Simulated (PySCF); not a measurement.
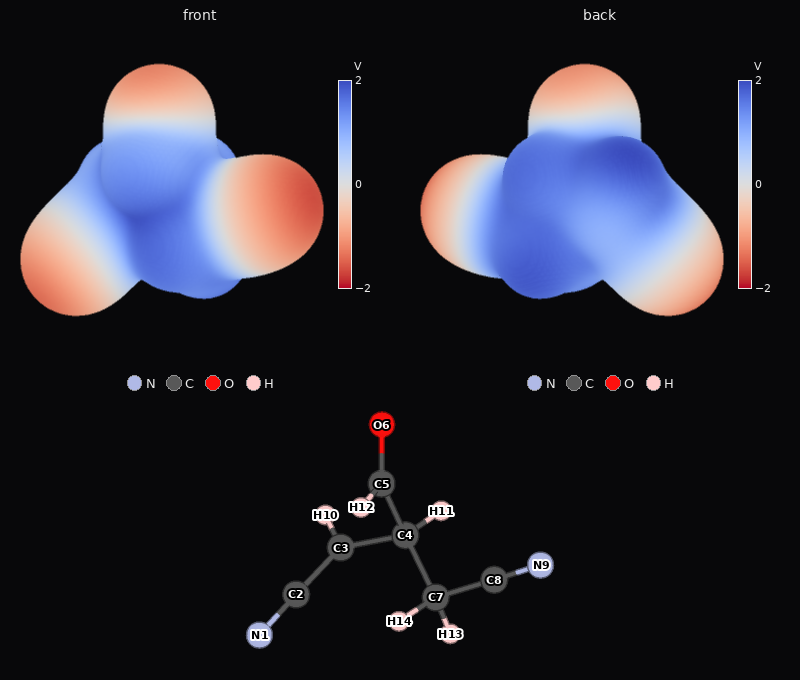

*C6H5N2O (doublet). The molecular electrostatic potential painted on the density surface at 0.002 e/bohr³, seen from the front and from behind; the colour scale runs from red (negative) to blue (positive). The bare structure is drawn below in the same view.*

Geometry: GFN2-xTB.

Method: PySCF, UKS B3LYP, pcH-1 on C H N O, non-relativistic, mean-field spin-orbit, GIAO.

| atom | x (Å) | y (Å) | z (Å) |
| --- | --- | --- | --- |
| N | -1.9640 | -2.0867 | 1.2950 |
| C | -1.7581 | -1.2327 | 0.5391 |
| C | -1.4911 | -0.2402 | -0.3648 |
| C | -0.1357 | 0.3269 | -0.5215 |
| C | -0.2073 | 1.4067 | 0.5716 |
| O | -0.5640 | 2.5285 | 0.3808 |
| C | 0.9961 | -0.6713 | -0.2534 |
| C | 2.2771 | -0.0072 | -0.2663 |
| N | 3.2841 | 0.5308 | -0.2826 |
| H | -2.3163 | 0.2138 | -0.8907 |
| H | -0.0208 | 0.8194 | -1.4909 |
| H | 0.0463 | 1.0153 | 1.5713 |
| H | 0.9957 | -1.4455 | -1.0267 |
| H | 0.8572 | -1.1581 | 0.7169 |

> Where is the surface potential most negative and most positive?

The most negative region (about −1.6 V) lies over N9, the most positive (about +1.9 V) over H10. N9 is a likely acceptor of a hydrogen bond.

Time and hardware: the PySCF run behind this (14 atoms in its input) took 89 s on one thread of Arm Neoverse V2, with a peak memory of 1 GiB. The host was shared with other jobs.
